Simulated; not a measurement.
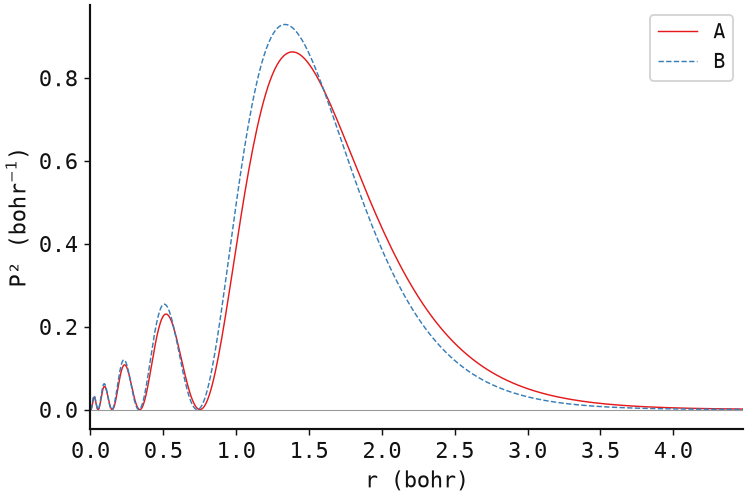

Two nuclei with the same 100 electrons, [Rn] 5f13 7s1 (high spin), were computed: No²⁺; Z = 100.7 with 100 electrons. Theory: scalar-relativistic Kohn-Sham, PBEsol, spin-polarised, spherical densities, finite nucleus (computed with the in-house radial solver).

The plot shows P² of the 6p down orbital in both runs (large components where relativistic).

Question: Assign A and B.

Answer: A is Z = 100.7 with 100 electrons (⟨r⟩ = 1.60 bohr, eigenvalue −28.4 eV); B is No²⁺ (⟨r⟩ = 1.51 bohr, eigenvalue −45.3 eV). The larger nuclear charge pulls the orbital in.

Of two timed runs behind this, the shorter took 0.28 s of wall time and the longer 0.31 s, on one thread (processor not recorded).
